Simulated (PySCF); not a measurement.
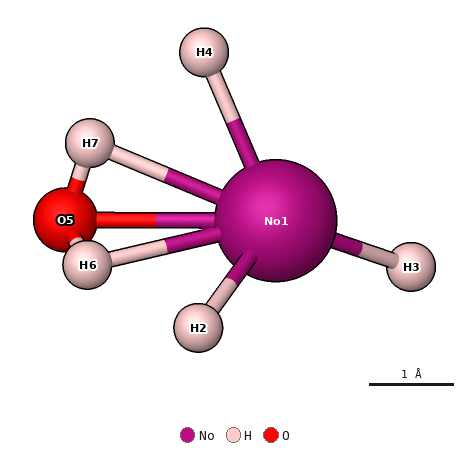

Fig. 1: The structure (ball-and-stick view, seen at a tilt; atoms are numbered from 1 in the order of the input). Sticks mark near contacts. Bond lengths as drawn: H–No 2.19 to 2.42 Å, H–O 0.99 Å and No–O 2.52 Å.

# NoH$_{5}$O (charge −1): single-point calculation

- system: NoH$_{5}$O (No(H)3(H2O)-), charge −1
- method: RKS PBE0, No Stuttgart RSC 1997 with ECP60, H def2-SVP, O def2-SVP; non-relativistic Hamiltonian with a scalar-relativistic core potential; density fitting (PySCF 2.14.0)

It belongs to a series of runs on one base structure; here: finer grid at the relaxed geometry.

**The input**
```python
mol = gto.M(atom='''
No    -0.24323    -0.27035     0.27035
H      0.33739     1.82176     0.67788
H     -1.00807    -1.71796     1.71796
H      0.33739    -0.67788    -1.82176
O     -1.26726     1.35909    -1.35909
H     -0.65550     1.87248    -0.76775
H     -0.65550     0.76775    -1.87248''',
    basis={'No': 'Stuttgart RSC 1997', 'H': 'def2-SVP', 'O': 'def2-SVP'},
    ecp={'No': 'Stuttgart RSC 1997'},
    charge=-1, spin=0)
mf = dft.RKS(mol, xc='PBE0')
mf.grids.atom_grid = (75, 302)  # f atoms: at least (60, 302), unpruned
mf = mf.density_fit()  # No AutoAux, H def2-universal-JKFIT, O def2-universal-JKFIT
mf.conv_tol = 1e-09; mf.max_cycle = 55
mf.kernel(dm0)
```

The script is an equivalent of the set-up of the self-consistent field. The run itself was carried out by a driver, which started from the orbitals of the step before it where there was one and computed the further properties.

Launch command:
```bash
OMP_NUM_THREADS=2 python <driver script>
```

**What the program printed**
```
init E= -1026.48014663939
  HOMO = -0.0376953115571547  LUMO = 0.0677483360603864  gap/eV = 2.86927
cycle= 1 E= -1026.48014684004  delta_E= -2.01e-07  |g|= 0.00103  |ddm|= 0.00224
  HOMO = -0.0377534588822152  LUMO = 0.0677339525457875  gap/eV = 2.87046
cycle= 2 E= -1026.4801465801  delta_E= 2.6e-07  |g|= 0.00279  |ddm|= 0.00316
  HOMO = -0.0377752208062405  LUMO = 0.0677336358506781  gap/eV = 2.87104
cycle= 3 E= -1026.48014687953  delta_E= -2.99e-07  |g|= 0.000307  |ddm|= 0.00249
  HOMO = -0.0377648589225012  LUMO = 0.067733448059849  gap/eV = 2.87076
cycle= 4 E= -1026.48014688497  delta_E= -5.43e-09  |g|= 3.21e-05  |ddm|= 0.000169
  HOMO = -0.0377660541883256  LUMO = 0.0677329251094294  gap/eV = 2.87077
cycle= 5 E= -1026.48014688504  delta_E= -6.91e-11  |g|= 8.68e-06  |ddm|= 3.15e-05
  HOMO = -0.0377669904570328  LUMO = 0.0677327508091606  gap/eV = 2.87079
```

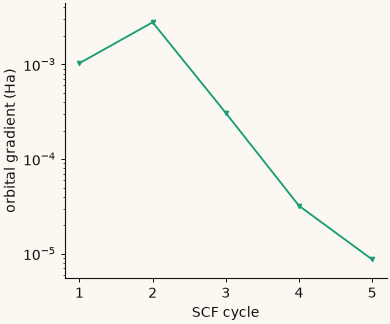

Fig. 2: Convergence of the self-consistent field: orbital gradient against the SCF cycle. The residual comes down, with one marked jump up, by a factor of about 2.5, at step 2.

```
Extra cycle  E= -1026.48014688502  delta_E= 1.61e-11  |g|= 1.26e-05  |ddm|= 1.79e-05
converged SCF energy = -1026.48014688502
```

**Summary**

- outcome: converged
- total energy: −1026.480147 hartree
- HOMO: −1.03 eV
- LUMO: 1.84 eV
- largest force (length of the vector): 0.021 eV/Å
- hardware: 2 threads of Intel Xeon (Sapphire Rapids), 16 GiB of memory available, shared host
- wall time: 25 s (CPU time 50 s)
- peak memory: 1.5 GiB
